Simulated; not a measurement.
# LaTiH3: what a guessed cell relaxes into, part 2 of 4

Where does this trial cell of LaTiH3 go when cell and atoms are let free?

DFT PBE, scalar-relativistic, plane waves, PAW. The steps go on from the part before.

### Step 3. Coarse relaxation

input.yaml reads:

```yaml
crystal:
  lattice:
    - [4.0093084, 0.0, 0.0]
    - [0.0, 2.85617162, 2.85956603]
    - [0.0, -2.85617162, 2.85956603]
  atoms:
    - { symbol: La, position: [0.5, 0.53100002, 0.53100002] }
    - { symbol: Ti, position: [0.0, 0.0, 0.0] }
    - { symbol: H, position: [0.5, 0.51800001, 0.038] }
    - { symbol: H, position: [0.5, 0.038, 0.51800001] }
    - { symbol: H, position: [0.0, 0.51999998, 0.51999998] }
basis:
  ecutwfc: 420
kpoints:
  mp_grid: { grid: [4, 4, 4] }
hamiltonian:
  xc: pbe
scf:
  occupations: { method: gaussian, width: 0.1 }
  lower_state_search: "off"
output:
  forces: true
  stress: true
  eigenvalues: true
relax:
  adjacent_minimum: "off"
  f_tol: 0.04
  max_steps: 70
  cell: { stress_tol: 0.4 }
```

On the command line:

```
> dft run input.yaml --threads 1 --pin off --max-ram 2560MiB --backend cpu --events-out ev --progress --plain --runs-dir out
```

The log of the run:

```text
Warning: RAYON_NUM_THREADS=1 ignored (pool sized by the plan → 1); use --threads N
Engine: dft, x86_64-unknown-linux-gnu
Pseudopotentials: kind: paw
Pseudopotential: La, paw, valence charge 11, recommended cutoff 420 eV (normal), La.paw
Pseudopotential: Ti, paw, valence charge 12, recommended cutoff 420 eV (normal), Ti.paw
Pseudopotential: H, paw, valence charge 1, recommended cutoff 420 eV (normal), H.paw
Functional definition: PBE
  parameter kappa = 0.804
  parameter beta = 0.06672455060314922
  exchange = pbe_x(kappa = kappa, mu = beta*pi^2/3)
  correlation = pbe_c(beta = beta)
Crystal: 5 atoms, lattice volume = 65.491 Å³
Basis set: ecut = 420 eV, 1309 PW (Γ), exchange–correlation on 54×60×60 points (8 copies of the dense FFT grid, shifted against one another)
Bands: 18, of which v1, the nominal top of the filled ones, is band 13 counted from 1 (12 counted from 0)
Symmetry: 4 space group operations
Space group: Amm2 (ITA 38), of the structure as read, at distance tolerance 4.0e-5 Å
k-points: 21 of 64 (time reversal used)
Non-local potential: La, projectors of the file, l = 0: 3, l = 1: 2, l = 2: 2, l = 3: 3
Non-local potential: Ti, projectors of the file, l = 0: 3, l = 1: 2, l = 2: 3, l = 3: 1
Non-local potential: H, projectors of the file, l = 0: 2, l = 1: 1
PAW form: soft (Blöchl's): semilocal exchange-correlation on the pseudo side does not see the compensation charge
PAW one-centre angular grid: La, 590 points (default); XC on 64 Gauss nodes
PAW one-centre angular grid: Ti, 590 points (default); XC on 64 Gauss nodes
PAW one-centre angular grid: H, 110 points (default); XC on 64 Gauss nodes
Initial density: superposition of atomic densities (neutral atoms: chi_scale 0, normalization atom), corrected by the library's trained network
Initial wavefunctions: pseudopotential atomic-orbital guess
Functional: x = pbe(κ = 0.804, μ = 0.2195149727645171), c = pbe(β = 0.06672455060314922)
SCF iter   1: F=—  HF=-8794.559323 eV  |F-HF|=—  |Δ(HF+E_count)|=         —  Δρ=1.98e-2  dr2=5.02e-1  ethr=1.77e-3  ⟨swp⟩=5.0  Hψ=1773  notcnv=0
preconditioner: auto → Kerker (q_TF=auto, 2.339 Å⁻¹)  [metal: Δε(μ)=0.019 eV  Ē_g=8.356 eV  σ=0.100 eV  W_gap=0.10  n_scr=18 (ndim 8)  ℏωp=18.4 eV  f_vac=0.000  D(μ)=5.30/eV (n_scr^D=76)]
SCF iter   2: F=—  HF=-8794.514445 eV  |F-HF|=—  |Δ(HF+E_count)|=   4.49e-2  Δρ=8.11e-3  dr2=9.11e-2  ethr=1.77e-3  ⟨swp⟩=2.0  Hψ=644  notcnv=0
SCF iter   3: F=—  HF=-8794.505449 eV  |F-HF|=—  |Δ(HF+E_count)|=   9.00e-3  Δρ=1.59e-3  dr2=1.23e-3  ethr=3.50e-4  ⟨swp⟩=2.0  Hψ=496  notcnv=0
SCF iter   4: F=—  HF=-8794.505650 eV  |F-HF|=—  |Δ(HF+E_count)|=   2.01e-4  Δρ=3.18e-4  dr2=7.54e-5  ethr=4.74e-6  ⟨swp⟩=2.6  Hψ=639  notcnv=0
SCF iter   5: F=—  HF=-8794.505646 eV  |F-HF|=—  |Δ(HF+E_count)|=   3.65e-6  Δρ=7.28e-5  dr2=3.01e-6  ethr=2.90e-7  ⟨swp⟩=1.6  Hψ=439  notcnv=0
SCF iter   6: F=—  HF=-8794.505648 eV  |F-HF|=—  |Δ(HF+E_count)|=   1.41e-6  Δρ=3.36e-5  dr2=4.00e-7  ethr=1.16e-8  ⟨swp⟩=2.5  Hψ=623  notcnv=0
SCF iter   7: F=-8794.505647 eV  HF=-8794.505647 eV  |F-HF|=1.92e-8  |Δ(HF+E_count)|=   1.08e-7  Δρ=8.95e-6  dr2=4.08e-8  ethr=3.85e-10  ⟨swp⟩=6.2  Hψ=1719  notcnv=0
SCF 1 converged in 7 iterations: F = -8794.505647 eV  dr2 = 4.08e-8
relax step   1: F+E_penalty+E_count = -8794.50564741 eV  Δ(F+E_penalty+E_count) = +0.000e0 eV  max|allowed force component| = 3.550e-1 eV/Å  Δτ_max = 0.0000 Å  P = +12.832 GPa  Ω = 65.491 Å³  (7 SCF iters, dr2 threshold 1.00e-7 eV, accepted)
Crystal: 5 atoms, lattice volume = 74.751 Å³
Basis set: ecut = 420 eV, 1419 PW (Γ), exchange–correlation on 54×60×60 points (8 copies of the dense FFT grid, shifted against one another)
Initial density: handed on by an earlier stage of this run
Initial wavefunctions: those handed on with the density
SCF iter   1: F=—  HF=-8795.176283 eV  |F-HF|=—  |Δ(HF+E_count)|=         —  Δρ=4.18e-2  dr2=2.59e0  ethr=3.10e-3  ⟨swp⟩=10.5  Hψ=2459  notcnv=0
preconditioner: auto → Kerker (q_TF=auto, 2.288 Å⁻¹)  [metal: Δε(μ)=0.022 eV  Ē_g=7.619 eV  σ=0.100 eV  W_gap=0.12  n_scr=18 (ndim 8)  ℏωp=17.2 eV  f_vac=0.000  D(μ)=10.45/eV (n_scr^D=170)]
SCF iter   2: F=—  HF=-8795.013774 eV  |F-HF|=—  |Δ(HF+E_count)|=   1.63e-1  Δρ=2.17e-2  dr2=7.56e-1  ethr=3.10e-3  ⟨swp⟩=2.0  Hψ=620  notcnv=0
SCF iter   3: F=—  HF=-8794.941158 eV  |F-HF|=—  |Δ(HF+E_count)|=   7.26e-2  Δρ=2.98e-3  dr2=1.70e-2  ethr=2.91e-3  ⟨swp⟩=2.0  Hψ=459  notcnv=0
SCF iter   4: F=—  HF=-8794.939164 eV  |F-HF|=—  |Δ(HF+E_count)|=   1.99e-3  Δρ=5.68e-4  dr2=1.39e-4  ethr=6.56e-5  ⟨swp⟩=2.0  Hψ=715  notcnv=0
SCF iter   5: F=—  HF=-8794.939211 eV  |F-HF|=—  |Δ(HF+E_count)|=   4.74e-5  Δρ=3.53e-4  dr2=4.31e-5  ethr=5.33e-7  ⟨swp⟩=2.3  Hψ=669  notcnv=0
SCF iter   6: F=—  HF=-8794.939200 eV  |F-HF|=—  |Δ(HF+E_count)|=   1.14e-5  Δρ=6.12e-5  dr2=2.27e-6  ethr=1.66e-7  ⟨swp⟩=1.7  Hψ=445  notcnv=0
SCF iter   7: F=-8794.939201 eV  HF=-8794.939201 eV  |F-HF|=1.22e-7  |Δ(HF+E_count)|=   1.24e-6  Δρ=1.98e-5  dr2=3.37e-7  ethr=1.92e-9  ⟨swp⟩=9.0  Hψ=2287  notcnv=0
SCF 2 converged in 7 iterations: F = -8794.939201 eV  dr2 = 3.37e-7
relax step   2: F+E_penalty+E_count = -8794.93920114 eV  Δ(F+E_penalty+E_count) = -4.336e-1 eV  max|allowed force component| = 6.964e-1 eV/Å  Δτ_max = 0.0512 Å  P = +2.813 GPa  Ω = 74.751 Å³  energy of the carried Pulay correction = -5.790e-3 eV  (7 SCF iters, dr2 threshold 5.00e-7 eV, accepted)
Crystal: 5 atoms, lattice volume = 77.743 Å³
Basis set: ecut = 420 eV, 1507 PW (Γ), exchange–correlation on 54×60×60 points (8 copies of the dense FFT grid, shifted against one another)
iter 1 solved again at ethr=9.82e-4 eV; its pass at ethr=3.10e-3 eV (dr2=2.55e-1 eV) is discarded
SCF iter   1: F=—  HF=-8795.062401 eV  |F-HF|=—  |Δ(HF+E_count)|=         —  Δρ=1.48e-2  dr2=2.56e-1  ethr=9.82e-4  ⟨swp⟩=1.0  Hψ=3122  notcnv=0
preconditioner: auto → Kerker (q_TF=auto, 2.273 Å⁻¹)  [metal: Δε(μ)=0.040 eV  Ē_g=7.857 eV  σ=0.100 eV  W_gap=0.22  n_scr=18 (ndim 8)  ℏωp=16.8 eV  f_vac=0.000  D(μ)=7.73/eV (n_scr^D=92)]
SCF iter   2: F=—  HF=-8795.042780 eV  |F-HF|=—  |Δ(HF+E_count)|=   1.96e-2  Δρ=7.02e-3  dr2=5.85e-2  ethr=9.82e-4  ⟨swp⟩=2.1  Hψ=468  notcnv=0
SCF iter   3: F=—  HF=-8795.037113 eV  |F-HF|=—  |Δ(HF+E_count)|=   5.67e-3  Δρ=1.18e-3  dr2=1.51e-3  ethr=2.25e-4  ⟨swp⟩=1.7  Hψ=423  notcnv=0
SCF iter   4: F=—  HF=-8795.036966 eV  |F-HF|=—  |Δ(HF+E_count)|=   1.47e-4  Δρ=6.95e-4  dr2=2.33e-4  ethr=5.82e-6  ⟨swp⟩=2.0  Hψ=647  notcnv=0
SCF iter   5: F=—  HF=-8795.037016 eV  |F-HF|=—  |Δ(HF+E_count)|=   5.01e-5  Δρ=1.66e-4  dr2=2.85e-5  ethr=8.96e-7  ⟨swp⟩=2.2  Hψ=590  notcnv=0
SCF iter   6: F=—  HF=-8795.037015 eV  |F-HF|=—  |Δ(HF+E_count)|=   6.02e-7  Δρ=4.19e-5  dr2=2.18e-6  ethr=1.10e-7  ⟨swp⟩=2.5  Hψ=579  notcnv=0
SCF iter   7: F=-8795.037015 eV  HF=-8795.037015 eV  |F-HF|=7.53e-8  |Δ(HF+E_count)|=   1.11e-7  Δρ=1.20e-5  dr2=1.46e-7  ethr=1.92e-9  ⟨swp⟩=7.8  Hψ=2311  notcnv=0
SCF 3 converged in 7 iterations: F = -8795.037015 eV  dr2 = 1.46e-7
relax step   3: F+E_penalty+E_count = -8795.03701512 eV  Δ(F+E_penalty+E_count) = -9.781e-2 eV  max|allowed force component| = 5.483e-1 eV/Å  Δτ_max = 0.1415 Å  P = +0.190 GPa  Ω = 77.743 Å³  energy of the carried Pulay correction = -7.503e-3 eV  (7 SCF iters, dr2 threshold 5.00e-7 eV, accepted)
[... from here on, the SCF cycles and remarks between the steps are left out ...]
relax step   4: F+E_penalty+E_count = -8795.29239224 eV  Δ(F+E_penalty+E_count) = -2.554e-1 eV  max|allowed force component| = 1.405e0 eV/Å  Δτ_max = 0.1954 Å  P = -2.695 GPa  Ω = 79.863 Å³  energy of the carried Pulay correction = -8.674e-3 eV  (8 SCF iters, dr2 threshold 5.00e-7 eV, accepted)
relax step   5: F+E_penalty+E_count = -8795.50374604 eV  Δ(F+E_penalty+E_count) = -2.114e-1 eV  max|allowed force component| = 2.106e0 eV/Å  Δτ_max = 0.1954 Å  P = -5.965 GPa  Ω = 82.031 Å³  energy of the carried Pulay correction = -9.837e-3 eV  (8 SCF iters, dr2 threshold 5.00e-7 eV, accepted)
relax step   6: F+E_penalty+E_count = -8796.16842065 eV  Δ(F+E_penalty+E_count) = -6.647e-1 eV  max|allowed force component| = 2.223e0 eV/Å  Δτ_max = 0.1948 Å  P = -6.348 GPa  Ω = 80.821 Å³  energy of the carried Pulay correction = -9.192e-3 eV  (8 SCF iters, dr2 threshold 5.00e-7 eV, accepted)
relax step   7: F+E_penalty+E_count = -8796.73945892 eV  Δ(F+E_penalty+E_count) = -5.710e-1 eV  max|allowed force component| = 8.485e-1 eV/Å  Δτ_max = 0.1947 Å  P = -5.391 GPa  Ω = 79.451 Å³  energy of the carried Pulay correction = -8.449e-3 eV  (7 SCF iters, dr2 threshold 5.00e-7 eV, accepted)
relax step   8: F+E_penalty+E_count = -8797.27063515 eV  Δ(F+E_penalty+E_count) = -5.312e-1 eV  max|allowed force component| = 1.661e0 eV/Å  Δτ_max = 0.1996 Å  P = -0.980 GPa  Ω = 74.200 Å³  energy of the carried Pulay correction = -5.467e-3 eV  (7 SCF iters, dr2 threshold 5.00e-7 eV, accepted)
relax step   9: F+E_penalty+E_count = -8797.56842596 eV  Δ(F+E_penalty+E_count) = -2.978e-1 eV  max|allowed force component| = 1.427e0 eV/Å  Δτ_max = 0.1828 Å  P = +1.379 GPa  Ω = 69.758 Å³  energy of the carried Pulay correction = -2.766e-3 eV  (7 SCF iters, dr2 threshold 5.00e-7 eV, accepted)
relax step  10: F+E_penalty+E_count = -8797.83514367 eV  Δ(F+E_penalty+E_count) = -2.667e-1 eV  max|allowed force component| = 5.105e-1 eV/Å  Δτ_max = 0.1943 Å  P = +0.556 GPa  Ω = 68.209 Å³  energy of the carried Pulay correction = -1.782e-3 eV  (7 SCF iters, dr2 threshold 5.00e-7 eV, accepted)
relax step  11: F+E_penalty+E_count = -8797.94053875 eV  Δ(F+E_penalty+E_count) = -1.054e-1 eV  max|allowed force component| = 5.432e-1 eV/Å  Δτ_max = 0.1462 Å  P = +1.242 GPa  Ω = 66.676 Å³  energy of the carried Pulay correction = -7.859e-4 eV  (6 SCF iters, dr2 threshold 5.00e-7 eV, accepted)
relax step  12: F+E_penalty+E_count = -8798.01191045 eV  Δ(F+E_penalty+E_count) = -7.137e-2 eV  max|allowed force component| = 2.475e-1 eV/Å  Δτ_max = 0.0779 Å  P = +1.009 GPa  Ω = 66.996 Å³  energy of the carried Pulay correction = -9.961e-4 eV  (6 SCF iters, dr2 threshold 5.00e-7 eV, accepted)
relax step  13: F+E_penalty+E_count = -8798.03427940 eV  Δ(F+E_penalty+E_count) = -2.237e-2 eV  max|allowed force component| = 1.475e-1 eV/Å  Δτ_max = 0.0188 Å  P = -0.499 GPa  Ω = 68.653 Å³  energy of the carried Pulay correction = -2.067e-3 eV  (6 SCF iters, dr2 threshold 5.00e-7 eV, accepted)
relax step  14: F+E_penalty+E_count = -8798.04634949 eV  Δ(F+E_penalty+E_count) = -1.207e-2 eV  max|allowed force component| = 1.410e-1 eV/Å  Δτ_max = 0.0324 Å  P = -0.288 GPa  Ω = 68.548 Å³  energy of the carried Pulay correction = -2.000e-3 eV  (6 SCF iters, dr2 threshold 5.00e-7 eV, accepted)
relax step  15: F+E_penalty+E_count = -8798.09954362 eV  Δ(F+E_penalty+E_count) = -5.319e-2 eV  max|allowed force component| = 2.101e-1 eV/Å  Δτ_max = 0.1969 Å  P = -0.156 GPa  Ω = 67.791 Å³  energy of the carried Pulay correction = -1.513e-3 eV  (7 SCF iters, dr2 threshold 5.00e-7 eV, accepted)
relax step  16: F+E_penalty+E_count = -8798.12944769 eV  Δ(F+E_penalty+E_count) = -2.990e-2 eV  max|allowed force component| = 2.047e-1 eV/Å  Δτ_max = 0.1970 Å  P = -0.845 GPa  Ω = 66.342 Å³  energy of the carried Pulay correction = -5.661e-4 eV  (7 SCF iters, dr2 threshold 5.00e-7 eV, accepted)
relax step  17: F+E_penalty+E_count = -8798.14272472 eV  Δ(F+E_penalty+E_count) = -1.328e-2 eV  max|allowed force component| = 1.048e-1 eV/Å  Δτ_max = 0.0523 Å  P = +1.029 GPa  Ω = 64.751 Å³  energy of the carried Pulay correction = +4.982e-4 eV  (6 SCF iters, dr2 threshold 5.00e-7 eV, accepted)
relax step  18: F+E_penalty+E_count = -8798.14377200 eV  Δ(F+E_penalty+E_count) = -1.047e-3 eV  max|allowed force component| = 1.001e-1 eV/Å  Δτ_max = 0.0322 Å  P = +0.178 GPa  Ω = 65.911 Å³  energy of the carried Pulay correction = -2.799e-4 eV  (6 SCF iters, dr2 threshold 5.00e-7 eV, accepted)
relax step  19: F+E_penalty+E_count = -8798.14638534 eV  Δ(F+E_penalty+E_count) = -2.613e-3 eV  max|allowed force component| = 1.263e-2 eV/Å  Δτ_max = 0.0253 Å  P = -0.264 GPa  Ω = 66.040 Å³  energy of the carried Pulay correction = -3.655e-4 eV  (6 SCF iters, dr2 threshold 5.00e-7 eV, accepted)
relax step  20: F+E_penalty+E_count = -8798.14702926 eV  Δ(F+E_penalty+E_count) = -6.439e-4 eV  max|allowed force component| = 2.888e-3 eV/Å  Δτ_max = 0.0026 Å  P = +0.000 GPa  Ω = 65.797 Å³  energy of the carried Pulay correction = -2.040e-4 eV  (6 SCF iters, dr2 threshold 5.00e-7 eV, accepted)
Basis set: ecut = 420 eV, 1311 PW (Γ), exchange–correlation on 48×60×60 points (8 copies of the dense FFT grid, shifted against one another)
Initial wavefunctions: pseudopotential atomic-orbital guess (no wavefunctions were taken with the density)
iter 1 solved again at ethr=1.76e-7 eV; its pass at ethr=3.10e-3 eV (dr2=4.56e-5 eV) is discarded
SCF iter   1: F=—  HF=-8798.156164 eV  |F-HF|=—  |Δ(HF+E_count)|=         —  Δρ=6.86e-4  dr2=2.55e-5  ethr=1.76e-7  ⟨swp⟩=3.1  Hψ=2776  notcnv=0
preconditioner: auto → Kerker (q_TF=auto, 2.337 Å⁻¹)  [metal: Δε(μ)=0.039 eV  Ē_g=9.238 eV  σ=0.100 eV  W_gap=0.22  n_scr=10 (ndim 8)  ℏωp=18.3 eV  f_vac=0.000  D(μ)=3.49/eV (n_scr^D=30)]
SCF iter   2: F=—  HF=-8798.156780 eV  |F-HF|=—  |Δ(HF+E_count)|=   6.16e-4  Δρ=3.61e-4  dr2=8.09e-6  ethr=9.82e-8  ⟨swp⟩=2.0  Hψ=496  notcnv=0
SCF iter   3: F=—  HF=-8798.156988 eV  |F-HF|=—  |Δ(HF+E_count)|=   2.08e-4  Δρ=3.89e-5  dr2=3.59e-7  ethr=3.11e-8  ⟨swp⟩=2.1  Hψ=513  notcnv=0
SCF iter   4: F=—  HF=-8798.156991 eV  |F-HF|=—  |Δ(HF+E_count)|=   2.43e-6  Δρ=7.23e-6  dr2=3.39e-8  ethr=1.38e-9  ⟨swp⟩=2.0  Hψ=566  notcnv=0
iter 5 did not close the SCF: its close was put off for the readings that it lacked (scf_convergence_deferred on its scf_iter line)
SCF iter   5: F=-8798.156991 eV  HF=-8798.156991 eV  |F-HF|=5.66e-10  |Δ(HF+E_count)|=   1.80e-8  Δρ=9.26e-7  dr2=1.10e-9  ethr=1.30e-10  ⟨swp⟩=2.0  Hψ=563  notcnv=0
SCF iter   6: F=-8798.156991 eV  HF=-8798.156991 eV  |F-HF|=5.46e-12  |Δ(HF+E_count)|=  8.37e-11  Δρ=2.94e-7  dr2=5.29e-11  ethr=4.23e-12  ⟨swp⟩=2.8  Hψ=1343  notcnv=0
SCF 21 converged in 6 iterations: F = -8798.156991 eV  dr2 = 5.29e-11
relax step  21: F+E_penalty+E_count = -8798.15699056 eV  Δ(F+E_penalty+E_count) = -9.961e-3 eV  max|allowed force component| = 3.701e-3 eV/Å  Δτ_max = 0.0000 Å  P = +0.190 GPa  Ω = 65.797 Å³  stress off target by 3.98e-1 GPa  SCF on the basis re-selected at this cell (its energy is not comparable with the rows above)  (6 SCF iters)
basis re-selected at this cell: Δ(F+E_penalty+E_count) = -9.961e-3 eV, ΔP = +0.190 GPa vs the last step (what re-selecting the basis moved, of the pressure what is left beyond the Pulay correction that the steps carried, after the strain that the cell walked since its last selection, with what the two solves' SCF thresholds leave and, on support functions, any second-order correction that the steps lacked; it is no measure of the basis error at this ecutwfc). The dense FFT grid was sized anew with the basis: this SCF ran on 24×30×30 points, the steps before it on 27×30×30, so part of this shift can come from that change (see relax.cell in the input reference). This SCF's stress stands 3.98e-1 GPa from its target on what of the cell is left free (relax.cell.stress_tol is 4.00e-1 GPa) and its largest allowed force component is 3.70e-3 eV/Å (relax.f_tol is 4.00e-2 eV/Å): within both
SCF converged after 6 iterations
Free energy (F): -8798.156991 eV
Harris-Foulkes:  -8798.156991 eV  (|F-HF|=5.46e-12)
Internal energy: -8798.139528 eV  (E = F + TS)
E sigma→0 (E₀):  -8798.148259 eV
Entropy (-TS):   -0.017462 eV (-3.492 meV/atom)
Fermi energy:    9.855614 eV
--- Per-component energies (eV) ---
  E_band       = -251.435611
  E_kinetic    = 506.460335
  E_local      = -1450.519932  (includes V_loc(G=0)·N_el)
  E_nonlocal   = 108.730726
  E_hartree    = 562.676105
  E_xc         = -264.123450
  E_vxc        = -304.904581  (∫ρ·V_xc dr)
  E_paw        = -6465.853321  (= ΣΔE_a)
  E_vpaw       = -236.551019  (= ΣTr[D̂ρ^β])
  E_aug_tail   = -0.003459  (compensation charges beyond the density's cutoff)
  E_ewald      = -1795.506531
  E_smearing   = -0.017462  (= −TS)
  E_closure    = 0.000000  (closes the sum)
  Σ components = -8798.156991   (vs F -8798.156991, Δ=0.00e0)
--- Forces (eV/Å), atoms counted from 1 ---
  atom   1  La    -0.00000000     0.00000000     0.00370018
  atom   2  Ti    -0.00000000     0.00000000     0.00002205
  atom   3  H     -0.00000000    -0.00126018    -0.00118016
  atom   4  H     -0.00000000     0.00126018    -0.00118016
  atom   5  H      0.00000000    -0.00000000    -0.00136366
  max |Σ_I F_I| component: 1.74e-6 eV/Å
--- Stress (GPa, compression-positive) ---
       -0.070393       0.000000       0.000000
        0.000000       0.398222      -0.000000
        0.000000      -0.000000       0.241863
  P = ⅓ Tr σ = 0.1899 GPa (1.899 kbar)
--- Band table (eV; the first three rows and the last of 21) ---
  k-point 0: bands = ["-47.2972", "-23.6316", "-23.5238", "-23.5043", "-22.6322", "-6.4252", "-6.2970", "-5.5296", "2.3096", "5.4170", "6.5278", "9.0639", "9.6284", "10.4831", "10.8687", "10.9027", "10.9827", "11.8726"]
  k-point 1: bands = ["-47.2972", "-23.6338", "-23.5285", "-23.5042", "-22.6204", "-6.5324", "-6.3292", "-5.5254", "2.8540", "5.3787", "6.4309", "8.8086", "9.7867", "10.3811", "10.7210", "10.8331", "10.9222", "11.8789"]
  k-point 2: bands = ["-47.2971", "-23.6362", "-23.5328", "-23.5041", "-22.6088", "-6.6620", "-6.3308", "-5.5211", "3.6054", "5.0998", "6.2046", "8.9350", "9.7794", "10.1583", "10.6006", "10.8075", "10.9366", "11.9067"]
  k-point 20: bands = ["-47.2888", "-23.6200", "-23.6185", "-23.5150", "-22.3794", "-7.4028", "-6.2747", "-6.2635", "4.6437", "5.2801", "6.2937", "8.5315", "9.5040", "9.6300", "10.5715", "11.0783", "12.0184", "12.1216"]
--- Relaxed structure (20 steps of the walk, 20 accepted, 1 SCFs on fresh bases) ---
  F+E_penalty+E_count = -8798.15699056 eV   max|allowed force component| = 3.701e-3 eV/Å   (the final SCF, on the basis selected at the relaxed cell)
  cell:  # Å, volume = 65.7967 Å³
    - [3.3458941721902473, 0.0, 0.0]
    - [0.0, 3.2111867472431723, 3.061938653338949]
    - [0.0, -3.2111867472431723, 3.061938653338949]
  atoms:
    - { symbol: La, position: [0.49999999999999994, 0.330929553326628, 0.330929553326628] }
    - { symbol: Ti, position: [6.42487692046321e-35, -0.14030380804419554, -0.14030380804419554] }
    - { symbol: H, position: [0.49999999999999994, 0.7735245223038602, 0.06950327576829785] }
    - { symbol: H, position: [0.49999999999999994, 0.06950327576829785, 0.7735245223038602] }
    - { symbol: H, position: [6.42487692046321e-35, 0.5733464666454091, 0.5733464666454091] }
```

It took 7.1 min on 1 thread of Intel Xeon at 2.50GHz (Skylake/Cascade Lake), shared host; peak memory 0.4 GiB.

The steps of the relaxation:

```csv
step,energy from step 1 (eV/cell),largest force component (eV/Å),pressure (GPa),volume (Å³)
1,0.0000,0.3550,12.83,65.49
2,-0.4336,0.6964,2.81,74.75
3,-0.5314,0.5483,0.19,77.74
4,-0.7867,1.4053,-2.69,79.86
5,-0.9981,2.1063,-5.97,82.03
6,-1.6628,2.2225,-6.35,80.82
7,-2.2338,0.8485,-5.39,79.45
8,-2.7650,1.6615,-0.98,74.20
9,-3.0628,1.4270,1.38,69.76
10,-3.3295,0.5105,0.56,68.21
11,-3.4349,0.5432,1.24,66.68
12,-3.5063,0.2475,1.01,67.00
13,-3.5286,0.1475,-0.50,68.65
14,-3.5407,0.1410,-0.29,68.55
15,-3.5939,0.2101,-0.16,67.79
16,-3.6238,0.2047,-0.84,66.34
17,-3.6371,0.1048,1.03,64.75
18,-3.6381,0.1001,0.18,65.91
19,-3.6407,0.0126,-0.26,66.04
20,-3.6414,0.0029,0.00,65.80
21,-3.6513,0.0037,0.19,65.80
```

Step 1 is the start. Step 21 repeats the geometry before it on a plane-wave basis chosen anew for that cell, so its energy need not be comparable with the rows above.

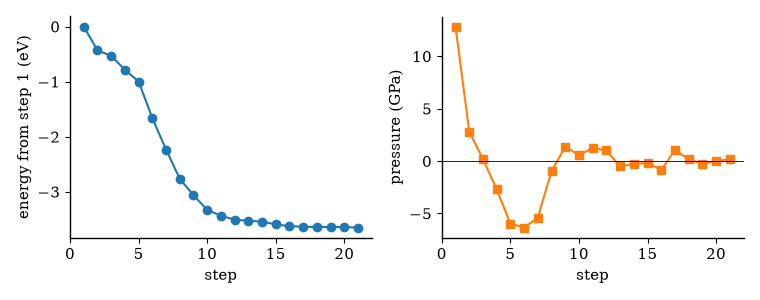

Energy and pressure along the relaxation.

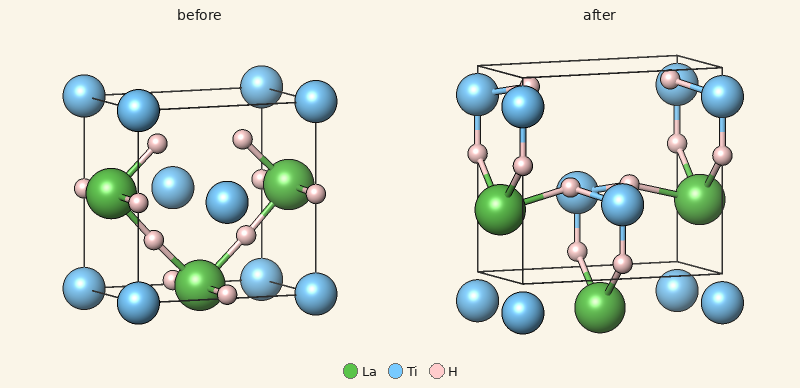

The structure before (left) and after (right) the relaxation, drawn at the same scale.

Lengths and angles in the start's conventional setting:

|  | before | after | change |
| --- | --- | --- | --- |
| a (Å) | 4.009 | 3.346 | -16.5 % |
| b (Å) | 5.712 | 6.422 | +12.4 % |
| c (Å) | 5.719 | 6.124 | +7.1 % |
| volume (Å³/atom) | 13.10 | 13.16 | +0.5 % |
| shortest distance (Å) | 1.993 | 1.754 | -12.0 % |
| space group (0.01 Å) | Amm2 | Amm2 | same |

The run keeps the 4 symmetry operations of the start, so it could not have lowered the symmetry.

(Continued in part 3 of 4.)
